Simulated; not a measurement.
# Metal on semiconductor: SiC/ZrN, part 6 of 6

Wanted: barrier heights, local density of states and T(E) for SiC/ZrN. The semiconductor is SiC zinc blende(111), undoped, with its far face capped by hydrogen, and the metal is ZrN rock salt(111), with SiC wurtzite(0001) between them (whole bilayers). After relaxation the nearest pair at the metal is N–Si at 1.75 Å, along the normal. The common net has a side of 3.097 Å, which strains the semiconductor by +0.0 %, the layer between by +0.2 % and the metal by -4.8 %, against typed lattice constants near PBE's. The first steps treat the bulk crystals alone.

PBE DFT, plane waves, PAW files (the session's first sound run).

So far. Step 6 (T(E) from the semiconductor into the metal, atomic …): The semiconductor's channels close between -1.30 and +0.10 eV. In the worse lead the potential repeats within 82 meV, which the program flags as too much for a lead, so the metal lead, which has this step, is on the short side. At one or more of this run's solves the program warned of density in the dipole ramp over its bound, where dipole, forces and levels can be off.

## 8. A check of the settings

This step: PBE DFT, plane waves, PAW files; ballistic transmission by layer matching between semi-infinite leads; changed: output.transmission.kpoints = null, output.transmission.kmesh = [1, 1].

The setting was drawn as a possible misstep, on purpose. Where the input is shown as a difference, that is against the step before, not the twin.

input.yaml reads:

```yaml
crystal:
  lattice:
    - [3.097, 0.0, 0.0]
    - [-1.5485, 2.6820806755, 0.0]
    - [0.0, 0.0, 59.0459824731]
  atoms:
    - { symbol: C, position: [0.66666667, 0.33333333, 0.1371812215] }
    - { symbol: Si, position: [0.0, 0.0, 0.1478865957] }
    - { symbol: C, position: [0.0, 0.0, 0.1800066996] }
    - { symbol: Si, position: [0.33333333, 0.66666667, 0.1907120738] }
    - { symbol: C, position: [0.33333333, 0.66666667, 0.2228321777] }
    - { symbol: Si, position: [0.66666667, 0.33333333, 0.2335375519] }
    - { symbol: C, position: [0.66666667, 0.33333333, 0.2656576559] }
    - { symbol: Si, position: [0.0, 0.0, 0.27636303] }
    - { symbol: C, position: [0.0, 0.0, 0.308483134] }
    - { symbol: Si, position: [0.33333333, 0.66666667, 0.3191885082] }
    - { symbol: C, position: [0.33333333, 0.66666667, 0.3513086121] }
    - { symbol: Si, position: [0.66666667, 0.33333333, 0.3620139863] }
    - { symbol: C, position: [0.66666667, 0.33333333, 0.3941273385] }
    - { symbol: Si, position: [0.0, 0.0, 0.4048276414] }
    - { symbol: C, position: [0.0, 0.0, 0.4369382305] }
    - { symbol: Si, position: [0.33333333, 0.66666667, 0.4477219412] }
    - { symbol: C, position: [0.33333333, 0.66666667, 0.4799176341] }
    - { symbol: Si, position: [0.0, 0.0, 0.4906822692] }
    - { symbol: C, position: [0.0, 0.0, 0.5228716936] }
    - { symbol: Si, position: [0.33333333, 0.66666667, 0.5336625605] }
    - { symbol: C, position: [0.33333333, 0.66666667, 0.5658820414] }
    - { symbol: Si, position: [0.0, 0.0, 0.5765263087] }
    - { symbol: "N", position: [0.0, 0.0, 0.6061400367] }
    - { symbol: Zr, position: [0.33333333, 0.66666667, 0.6266931067] }
    - { symbol: "N", position: [0.66666667, 0.33333333, 0.6479539312] }
    - { symbol: Zr, position: [0.0, 0.0, 0.6713033708] }
    - { symbol: "N", position: [0.33333333, 0.66666667, 0.6946528104] }
    - { symbol: Zr, position: [0.66666667, 0.33333333, 0.71800225] }
    - { symbol: "N", position: [0.0, 0.0, 0.7413516896] }
    - { symbol: Zr, position: [0.33333333, 0.66666667, 0.7647011292] }
    - { symbol: "N", position: [0.66666667, 0.33333333, 0.7880505688] }
    - { symbol: Zr, position: [0.0, 0.0, 0.8114000083] }
    - { symbol: "N", position: [0.33333333, 0.66666667, 0.8347494479] }
    - { symbol: Zr, position: [0.66666667, 0.33333333, 0.8580988875] }
    - { symbol: "N", position: [0.0, 0.0, 0.8814483271] }
    - { symbol: H, position: [0.66666667, 0.33333333, 0.1185516729] }
kpoints:
  mp_grid: { grid: [12, 12, 1] }
scf:
  occupations: { method: fermi_dirac, width: 0.1 }
  max_iter: 150
hamiltonian:
  xc: pbe
efield:
  axis: 3
  dipole_correction: true
output:
  transmission:
    kmesh: [1, 1]
    e_range: [-2.5, 2.5]
    de: 0.05
    leads: [[5, 7], [28, 30]]
  dos: { projected: true, e_range: [-6, 5], de: 0.05 }
  write_potential: true
  write_density: true
  volumetric_format: npy
```

The run is started by

```bash
> dft run input.yaml --threads 4 --pin off --max-ram 16384MiB --backend cpu --events-out ev --progress --plain --runs-dir out
```

Numbers of over 12 decimals in the logs are rounded to 6 here.

What it wrote:

```text
[...]
Crystal: 36 atoms, lattice volume = 490.460 Å³
Basis set: ecut = 420 eV, 9533 PW (Γ)
Bands: 134, of which v1, the nominal top of the filled ones, is band 98 counted from 1 (97 counted from 0)
Symmetry: 6 space group operations
[...]
k-points: 19 of 144 (time reversal used)
[...]
SCF iter   1: F=—  HF=-37584.202864 eV  |F-HF|=—  |Δ(HF+E_count)|=         —  Δρ=1.16e-2  dr2=8.17e1  ethr=1.77e-3  p=-0.169 e·Å  D=-6.25e-2 V/Å  ΔV_dip=3.69 eV  dr2_dipole=1.11e2  V_vac-E_F(+/−)=7.82/4.13 eV  ⟨swp⟩=7.6  Hψ=12830  notcnv=0  defer=220
[...]
SCF iter  19: F=-37583.739801 eV  HF=-37583.739801 eV  |F-HF|=5.01e-8  |Δ(HF+E_count)|=   8.11e-9  Δρ=2.13e-6  dr2=7.56e-8  ethr=5.10e-11  p=-0.226 e·Å  D=-8.32e-2 V/Å  ΔV_dip=4.91 eV  dr2_dipole=3.02e-11  V_vac-E_F(+/−)=8.11/3.20 eV  ⟨swp⟩=18.4  Hψ=12783  notcnv=0
[...]
SCF 1 converged in 19 iterations: F = -37583.739801 eV  dr2 = 7.56e-8
[...]
transmission: 9 of 49 steps passed
transmission: 12 of 49 steps passed
[...]
transmission: 49 of 49 steps passed
[...]
SCF converged after 19 iterations
Free energy (F): -37583.739801 eV
[...]
Internal energy: -37583.570130 eV  (E = F + TS)
E sigma→0 (E₀):  -37583.654966 eV
Entropy (-TS):   -0.169672 eV (-4.713 meV/atom)
Fermi energy:    8.773980 eV
Dipole field:    D = -0.083214 V/Å  (p = -0.225547 e·Å, saw-weighted, corrected)
Work function:   Φ+ = 8.1103 eV   Φ− = 3.1968 eV
[...]
--- Band table (eV; the first three rows and the last of 19) ---
  k-point 0: bands = [... 94 lower, 8.1479, 8.5365, 8.5365, 8.8946, 9.0552, 9.0552, 9.5565, 9.5565, ... 32 higher]
  k-point 1: bands = [... 94 lower, 8.0568, 8.5131, 8.5330, 8.7787, 9.1416, 9.1855, 9.3549, 9.7402, ... 32 higher]
  k-point 2: bands = [... 94 lower, 7.6550, 8.0906, 8.5355, 8.5887, 9.1117, 9.4188, 9.6583, 9.8191, ... 32 higher]
  k-point 18: bands = [... 94 lower, 7.8846, 8.1657, 9.7818, 9.8717, 9.9160, 10.2299, 10.3831, 10.8007, ... 32 higher]
--- Transmission ---
  basis      : 73 plane waves across, 49 finite elements along
  points     : 1, standing for a mesh of 1 x 1
[...]
channels       : 0.000000e0 a spin
[...]
slowest decay  : 0.2144 /Å at (0.0000, 0.0000)
[...]
channels       : 3.000000e0 a spin
[...]
junction   : crystal 0 to crystal 1, 19.48 to 42.57 Å
    transmission   : 0.000000e0 a spin
[...]
```

Elapsed: 87 s, on 4 threads of Arm Neoverse V2, shared host; peak memory 2.5 GiB.

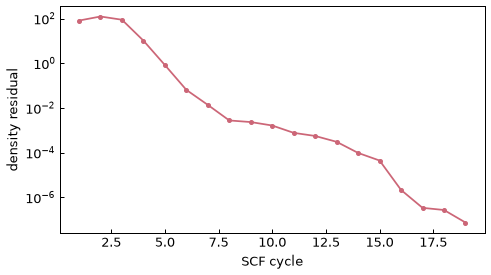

Residual by cycle in this run.

The run finished. A setting was moved off its sound value on purpose, so it serves as a test and not as the result.

The fault put into the input: one point across the current (output.transmission.kmesh = [1, 1]).

The mean transmission between -2.50 and +2.50 eV is 0.00513 against 0.0161 in the twin: a change of -68 %, at 0.59 times the CPU time.

The two runs compared:

| quantity | this run | sound run | difference |
| --- | --- | --- | --- |
| channels of the upper lead | 3 | 1.1296 | 1.87 |

The two runs differ clearly in the channels of the upper lead: 3 against 1.13.

## 9. Results

| Property | Result |
| --- | --- |
| valence edge of the semiconductor lead against the Fermi level, 8 planes | -1.05 eV |
| conduction edge of the semiconductor lead against the Fermi level, 8 planes | +0.40 eV |
| valence edge of the semiconductor lead against the Fermi level, 16 planes | -1.30 eV |
| conduction edge of the semiconductor lead against the Fermi level, 16 planes | +0.10 eV |
| valence edge of the semiconductor lead against the Fermi level, PBEsol | -0.95 eV |
| conduction edge of the semiconductor lead against the Fermi level, PBEsol | +0.35 eV |

What this shows: The metal's Fermi level lies in the gap of the semiconductor, 0.40 eV under the first conduction channel and 1.05 eV over the last valence one, as read in the lead, away from the contact; bands can bend on the way there. The edges are read from the typed mesh and energy grid, to 0.05 eV at best. Adding 8 atomic planes to the layer under the metal moves the conduction edge by -0.30 eV. The added planes are copies of a relaxed pair, not bulk, so this is no clean test of a field. PBEsol moves the edges to -0.95 and +0.35 eV, 1.30 eV apart on the grid against 1.45 eV. The semiconductor is undoped and only a few nanometres thick, with its far face capped by hydrogen. A semilocal functional narrows gaps, and the two barriers add up to the gap, so their sum is too small. No spin-orbit coupling, phonons, disorder or image charges enter; the interfaces are ordered, one cell wide and lattice-matched by strain. Semilocal gaps are too small, which can bring a band edge of the barrier nearer to the Fermi level than it is.

[Logs are printed without paths, hosts, clocks, repeated set-up lines and the standing remarks that a program may print on its own settings, such as how far it seeks lower states.]

[Hosts, paths, dates, database ids (printed as entryN), source tags and the programs' standing remarks are cut or masked in the printed files.]
